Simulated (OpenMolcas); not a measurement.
Single-point calculation of CH$_{3}$BNO (charge −1) (part 2 of 2)

CH$_{3}$BNO, charge −1; CASPT2/ANO-RCC-VDZP, DKH2 (OpenMolcas 26.06). The geometry comes from this level: GFN2-xTB.

Geometry of the input (Å):
```
N  0.2561  -1.9682  1.2399
C  0.2584  -0.9326  0.7229
B  0.2632  0.4511  -0.0318
O  -1.1042  0.7485  -0.5981
H  1.1131  0.3604  -0.9279
H  0.5508  1.3340  0.7501
H  -1.3376  0.0067  -1.1551
```

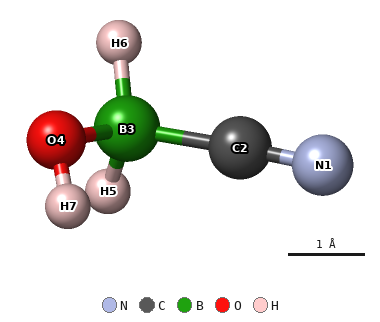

*The input geometry (ball-and-stick view, seen at a tilt; atoms are numbered from 1 in the order of the input).*

What the program printed, continued
```
      printout of CI-coefficients larger than  0.05 for root  1
      energy=    -194.004995
      conf/sym  1111111111     Coeff  Weight
             1  2222200000   0.96093 0.92339
            27  2222020000  -0.11025 0.01216
            43  222udud000   0.09821 0.00965
           104  2220202000  -0.10811 0.01169
           252  222uudd000   0.07565 0.00572

      Natural orbitals and occupation numbers for root  1
      sym 1:   1.987605   1.977012   1.982745   1.946701   1.945714   0.057562   0.056348   0.021254   0.013615   0.011445

      ************************************************************************************************************************
      *                                                    Final results                                                     *
      ************************************************************************************************************************

++    Final optimization conditions:
      ------------------------------

      Average CI energy                            -194.00499495
      RASSCF energy for state  1                   -194.00499495
      Super-CI energy                                -0.00000000
      RASSCF energy change                            0.00000000
      Max change in MO coefficients              -1.521E-04
      Max non-diagonal density matrix element    -6.638E-05
      Maximum BLB matrix element                  4.704E-06
      (orbital pair  12,  46 in symmetry   1)
      Norm of electronic gradient            1.483E-05
--

      Final state energy(ies):
      ------------------------

::    RASSCF root number  1 Total energy:   -194.00499495

++    Molecular orbitals:
      -------------------

      Pseudonatural active orbitals and approximate occupation numbers

      MOLECULAR ORBITALS FOR SYMMETRY SPECIES 1: a

      INDEX  ENERGY  OCCUPATION COEFFICIENTS ...
          1  -20.3405    2.0000
                43 O4     1s     ( 1.0001)
          2  -15.3397    2.0000
                 1 N1     1s     ( 1.0001)
          3  -11.0131    2.0000
                15 C2     1s     ( 1.0001)
          4   -7.3749    2.0000
                29 B3     1s     ( 0.9994)
          5   -1.1055    2.0000
                44 O4     2s     ( 0.7978)  67 H7     1s     ( 0.2443)
          6   -0.5000    2.0000
                30 B3     2s     ( 0.3310)  34 B3     2py    ( 0.1201)  46 O4     2px    ( 0.3820)  48 O4     2py    ( 0.2134)
                50 O4     2pz    ( 0.3190)  57 H5     1s     ( 0.1673)  62 H6     1s     ( 0.2392)  67 H7     1s     (-0.3645)

          7   -0.3979    2.0000
                30 B3     2s     (-0.1915)  32 B3     2px    (-0.1602)  44 O4     2s     ( 0.3577)  46 O4     2px    (-0.2222)
                48 O4     2py    ( 0.4654)  50 O4     2pz    ( 0.2994)  57 H5     1s     (-0.3328)  62 H6     1s     (-0.1308)
                67 H7     1s     (-0.2883)
          8   -0.3239    2.0000
                32 B3     2px    (-0.2753)  44 O4     2s     (-0.1286)  46 O4     2px    ( 0.3821)  48 O4     2py    (-0.5309)
                50 O4     2pz    ( 0.4137)  57 H5     1s     (-0.2000)  62 H6     1s     (-0.2156)
          9   -0.3015    2.0000
                34 B3     2py    ( 0.1294)  36 B3     2pz    ( 0.2066)  46 O4     2px    (-0.5047)  48 O4     2py    (-0.3616)
                50 O4     2pz    ( 0.4528)  62 H6     1s     ( 0.3752)  67 H7     1s     ( 0.1038)
         10   -0.2222    2.0000
                32 B3     2px    (-0.1139)  34 B3     2py    ( 0.1714)  36 B3     2pz    ( 0.2947)  44 O4     2s     (-0.1039)
                46 O4     2px    ( 0.3506)  50 O4     2pz    (-0.4188)  57 H5     1s     (-0.5364)  62 H6     1s     ( 0.4185)
                67 H7     1s     ( 0.1325)
         11   -0.8563    1.9876
                 2 N1     2s     ( 0.4429)  16 C2     2s     ( 0.6144)  34 B3     2py    (-0.1783)
         12   -0.3808    1.9770
                 2 N1     2s     ( 0.4165)   6 N1     2py    (-0.6767)   8 N1     2pz    ( 0.3413)  16 C2     2s     (-0.2448)
                20 C2     2py    ( 0.1206)  21 C2     3py    (-0.1319)  30 B3     2s     ( 0.1258)
         13   -0.5521    1.9827
                 2 N1     2s     ( 0.5090)   6 N1     2py    ( 0.1280)  16 C2     2s     (-0.2975)  20 C2     2py    (-0.4023)
                21 C2     3py    ( 0.1073)  22 C2     2pz    ( 0.2082)  30 B3     2s     (-0.1920)  34 B3     2py    ( 0.2895)
                36 B3     2pz    (-0.1503)
         14   -0.2573    1.9467
                 4 N1     2px    ( 0.1937)   6 N1     2py    (-0.2849)   8 N1     2pz    (-0.5677)  18 C2     2px    ( 0.1495)
                20 C2     2py    (-0.2305)  22 C2     2pz    (-0.4443)
         15   -0.2586    1.9457
                 4 N1     2px    (-0.6262)   8 N1     2pz    (-0.1682)  18 C2     2px    (-0.5078)  22 C2     2pz    (-0.1384)

         16    0.5815    0.0576
                 4 N1     2px    (-0.7415)   5 N1     3px    ( 0.1874)   6 N1     2py    (-0.1123)   8 N1     2pz    (-0.2219)
                18 C2     2px    ( 0.7717)  20 C2     2py    ( 0.1181)  22 C2     2pz    ( 0.2280)
         17    0.5924    0.0563
                 4 N1     2px    ( 0.2440)   6 N1     2py    (-0.3316)   8 N1     2pz    (-0.6549)   9 N1     3pz    ( 0.1748)
                18 C2     2px    (-0.2602)  20 C2     2py    ( 0.3537)  22 C2     2pz    ( 0.6920)
         18    1.2071    0.0213
                 2 N1     2s     (-0.5051)   6 N1     2py    (-0.6401)   7 N1     3py    ( 0.4095)   8 N1     2pz    ( 0.3277)
                 9 N1     3pz    (-0.2095)  16 C2     2s     ( 0.7256)  17 C2     3s     (-0.3688)  20 C2     2py    (-0.4565)
                22 C2     2pz    ( 0.2170)  30 B3     2s     (-0.1471)  34 B3     2py    ( 0.2575)  36 B3     2pz    (-0.1350)

         19    1.0225    0.0136
                 3 N1     3s     ( 1.0105)   7 N1     3py    (-0.2633)   9 N1     3pz    ( 0.1297)  17 C2     3s     (-0.1545)
                20 C2     2py    (-0.1825)  21 C2     3py    ( 0.1600)
         20    1.2203    0.0114
                 2 N1     2s     ( 0.2528)   6 N1     2py    ( 0.2796)   7 N1     3py    (-0.1649)   8 N1     2pz    (-0.1282)
                16 C2     2s     ( 0.2993)  17 C2     3s     (-0.3429)  20 C2     2py    ( 0.6955)  21 C2     3py    (-0.4519)
                22 C2     2pz    (-0.3645)  23 C2     3pz    ( 0.2346)  30 B3     2s     (-0.4197)  31 B3     3s     ( 0.1530)
                34 B3     2py    ( 0.6432)  35 B3     3py    (-0.1500)  36 B3     2pz    (-0.3434)  39 B3     3d1-   (-0.1157)
                42 B3     3d2+   (-0.1116)  48 O4     2py    (-0.1214)  50 O4     2pz    ( 0.1021)
--

      Von Neumann Entropy (Root   1) =  0.56805

      Mulliken population analysis for root number:  1
      -----------------------------------------------

++    Molecular charges:
      ------------------

      Mulliken charges per centre and basis function type
      ---------------------------------------------------

                N1      C2      B3      O4      H5      H6      H7
      1s       2.0000  2.0003  2.0011  2.0002  1.2463  1.2093  0.8215
      2s       1.4729  1.3151  0.7824  1.7168 -0.0340 -0.0304  0.0166
      2px      1.1118  0.8317  0.5031  1.6091  0.0073  0.0037  0.0321
      2pz      1.1807  0.8256  0.6915  1.6530  0.0081  0.0079  0.0410
      2py      1.3327  0.8305  0.7041  1.5781  0.0049  0.0089  0.0462
      3s       0.0008  0.0239 -0.0080 -0.0132  0.0000  0.0000  0.0000
      3px      0.0101 -0.0044  0.0024 -0.0162  0.0000  0.0000  0.0000
      3pz      0.0086  0.0241 -0.0184 -0.0149  0.0000  0.0000  0.0000
      3py      0.0052  0.1095 -0.0101 -0.0149  0.0000  0.0000  0.0000
      3d2+     0.0089  0.0205  0.0540  0.0057  0.0000  0.0000  0.0000
      3d1+     0.0039  0.0077  0.0513  0.0023  0.0000  0.0000  0.0000
      3d0      0.0098  0.0195  0.0210  0.0017  0.0000  0.0000  0.0000
      3d1-     0.0127  0.0279  0.0522  0.0074  0.0000  0.0000  0.0000
      3d2-     0.0155  0.0270  0.0325  0.0039  0.0000  0.0000  0.0000
      Total    7.1735  6.0589  4.8590  8.5193  1.2326  1.1993  0.9574

      N-E     -0.1735 -0.0589  0.1410 -0.5193 -0.2326 -0.1993  0.0426

      Total electronic charge=   30.000000

      Total            charge=   -1.000000
--

      Expectation values of various properties for root number:  1
      -----------------------------------------------------------

++    Molecular properties:
      ---------------------

      Charge (e):
                      =   -1.0000
      Dipole Moment (debye):
      Origin of the operator (angstrom)=   -0.1383   -0.3587    0.2637
                   X= -8.6269E-01               Y= -1.2369E+00               Z= -7.5897E-01           Total=  1.6883E+00
      Center of Charge (angstrom)
                     X=    0.04134279               Y=   -0.10119104               Z=    0.42174918
      Quadrupole Moment (debye*angstrom):
      Origin of the operator (angstrom)=   -0.1383   -0.3587    0.2637
                  XX= -3.1124E+01              XY=  3.0855E+00              XZ=  3.7316E-02              YY= -4.0805E+01
                  YZ=  7.2885E+00              ZZ= -3.0564E+01
      In traceless form (debye*angstrom)
                  XX=  4.5605E+00              XY=  4.6282E+00              XZ=  5.5973E-02              YY= -9.9608E+00
                  YZ=  1.0933E+01              ZZ=  5.4003E+00
--

      LoProp population analysis for root number:  1
      -----------------------------------------------

++    LoProp analysis:
      ----------------

++    Static properties:
      ------------------

      LoProp Charges per center

                   N1       C2       B3       O4       H5       H6       H7
      Nuclear      7.0000   6.0000   5.0000   8.0000   1.0000   1.0000   1.0000
      Electronic  -7.3516  -5.9517  -5.0885  -8.6962  -1.1186  -1.0856  -0.7078

      Total       -0.3516   0.0483  -0.0885  -0.6962  -0.1186  -0.0856   0.2922
--

      Natural Bond Order analysis for root number:  1

++    Natural Bond Order analysis
      ---------------------------
      Based on LoProp computed density
      -------------------------------------------------------------------------------------
      Atom A       Atom B       Bond Order
      -------------------------------------------------------------------------------------
      NBO located      0.997 non-bonded electrons on atom N1
      NBO located      0.996 non-bonded electrons on atom C2
      NBO located      0.991 non-bonded electrons on atom B3
      NBO located      0.999 non-bonded electrons on atom O4
      The remaining   13.473 electrons are to be considered as diffuse
--

--

      Average orbitals are written to the RASORB file
      Natural orbitals for root   1 are written to the RASORB.1 file
      Spin density orbitals for root   1 are written to the SPDORB.1 file

--- Stop Module: rasscf /rc=_RC_ALL_IS_WELL_ ---
--- Module rasscf spent 3 seconds ---

--- Start Module: caspt2 ---

                                              &CASPT2

                       available to each process: 1.9 GB of memory, 1 thread

++    Wave function specifications:
      -----------------------------

      Number of closed shell electrons          12
      Number of electrons in active shells      10
      Max number of holes in RAS1 space          0
      Max number of electrons in RAS3 space      0
      Number of inactive orbitals                6
      Number of active orbitals                 10
      Number of secondary orbitals              51
      Spin quantum number                      0.0
      State symmetry                             1
      Number of CSFs                         19404
      Number of CASSCF root(s) available         1
      CASPT2 state passed to geometry opt.       1
      A file JOBMIX will be created
      This is a CASSCF or RASSCF reference function
--

++    Orbital specifications:
      -----------------------

      Symmetry species                           1
                                                 a
      Frozen orbitals                            4
      Inactive orbitals                          6
      Active orbitals                           10
      Secondary orbitals                        51
      Deleted orbitals                           0
      Number of basis functions                 71
--

++    CASPT2 specifications:
      ----------------------

      Type of calculation                        SS-CASPT2
      Fock operator                              state-specific
      IPEA shift                                 0.15
      Real shift                                 0.00
      Imaginary shift                            0.00
      Sigma^2 regularizer                        0.30
      The input orbitals will be transformed to quasi-canonical
--

--------------------------------------------------------------------------------
 Estimated memory requirements:
  POLY3 :                  3551880
  RHS:                      427076
  SIGMA :                   568240
  PRPCTL:                        0
 Available workspace:    232435145

++ CASPT2 computation for group   1

********************************************************************************
 Multi-State initialization phase begins for group   1
--------------------------------------------------------------------------------
********************************************************************************
 Compute H0 matrices for state    1
--------------------------------------------------------------------------------
--------------------------------------------------------------------------------
 H0 matrices have been computed.

********************************************************************************
  CASPT2 EQUATION SOLUTION
--------------------------------------------------------------------------------

  Total nr of CASPT2 parameters:
   Before reduction:      471726
   After  reduction:      470850

 Variance of |WF0>:       1.6350593533

 The contributions to the second order correlation energy in atomic units.
-----------------------------------------------------------------------------------------------------------------------------
  IT.      VJTU        VJTI        ATVX        AIVX        VJAI        BVAT        BJAT        BJAI        TOTAL       RNORM
-----------------------------------------------------------------------------------------------------------------------------
   1    -0.001059   -0.000423   -0.059379   -0.009174   -0.008826   -0.071835   -0.018836   -0.268127   -0.437658    0.016695
   2    -0.001135   -0.000460   -0.060550   -0.009418   -0.009037   -0.072134   -0.019013   -0.268524   -0.440270    0.002798
   3    -0.001140   -0.000466   -0.060519   -0.009417   -0.009030   -0.072119   -0.018994   -0.268492   -0.440177    0.000649
   4    -0.001143   -0.000467   -0.060486   -0.009414   -0.009028   -0.072110   -0.018991   -0.268477   -0.440116    0.000123
   5    -0.001143   -0.000467   -0.060485   -0.009414   -0.009028   -0.072111   -0.018992   -0.268478   -0.440118    0.000026
   6    -0.001143   -0.000467   -0.060486   -0.009414   -0.009028   -0.072111   -0.018992   -0.268479   -0.440121    0.000005
   7    -0.001143   -0.000467   -0.060486   -0.009414   -0.009028   -0.072111   -0.018992   -0.268479   -0.440121    0.000001
-----------------------------------------------------------------------------------------------------------------------------

  FINAL CASPT2 RESULT:

      Reference energy:        -194.0049949493
      E2 (Non-variational):      -0.4401205028
      Shift correction:          -0.0000008100
      E2 (Variational):          -0.4401213128
      Total energy:            -194.4451162620
      Residual norm:              0.0000002756
      Reference weight:           0.87682

      Contributions to the CASPT2 correlation energy
      Active & Virtual Only:         -0.1325971505
      One Inactive Excited:          -0.0295494157
      Two Inactive Excited:          -0.2779739366

++ Denominators, etc.
--------------------------------------------------------------------------------------------------------------
 Report on small energy denominators, large coefficients, and large energy contributions.
CASE  SYMM ACTIVE-MIX  NON-ACTIVE INDICES          DENOMINATOR     RHS VALUE       COEFFICIENT     CONTRIBUTION
ATVX     1  Mu1.0028  Se1.041                       2.52172187     -0.06171422      0.02550638     -0.00157411
--

   (Skipping property calculation,
    use PROP keyword to activate)
--

  Total CASPT2 energies:
::    CASPT2 Root  1     Total energy:   -194.44511626

  A NEW JOBIPH FILE NAMED 'JOBMIX' IS PREPARED.
********************************************************************************
--- Stop Module: caspt2 /rc=_RC_ALL_IS_WELL_ ---
--- Module caspt2 spent 9 seconds ---

.##################.
.# Happy landing! #.
.##################.

    Timing: Wall=15.88 User=15.12 System=0.75
```

Summary

- outcome: converged
- total energy: −194.445116 hartree
- CASSCF energy: −194.004995 hartree
- basis functions: 71
- wall time: 16 s
- peak memory: 0.084 GiB

Settings noted for this run: lsh set to 1.0 (from default).

Hardware used: one thread of Arm Neoverse V1. The host was shared with other jobs.
